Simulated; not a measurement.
# Structure: CrCl₃ monolayer

CrCl₃ monolayer; a = 5.982 Å in the plane. The atoms were relaxed with r²SCAN with D4 dispersion.

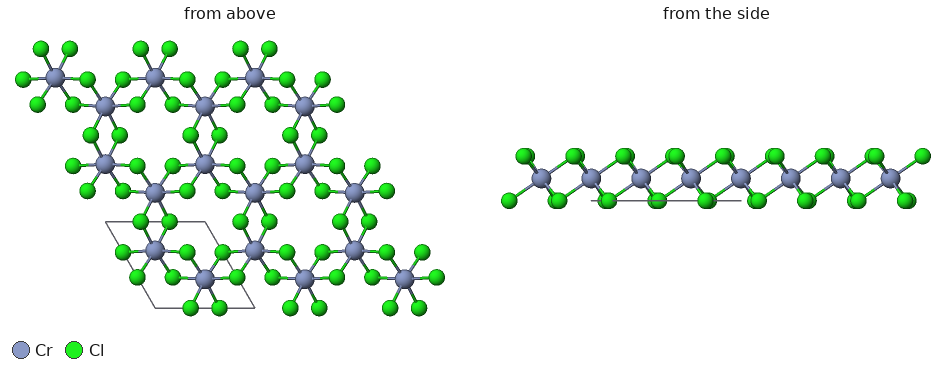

From bottom to top the planes hold Cl, Cr, Cl, and the layer measures 2.67 Å from the lowest to the highest nuclei. Around each Cr lie six Cl, at the corners of an octahedron, 2.35 Å away. Seen from above, the upper and lower neighbours of Cr show at different places, turned by about 60°, which tells the octahedron from a prism.

Cost of the run (cell relaxation, r2SCAN-D4, spin-polarised, CrCl3, 8 atoms, k-mesh 6×6×1, cutoff 500 eV): 3 min of wall time on 4 threads of Intel Xeon Platinum 8488C (Sapphire Rapids), shared host.
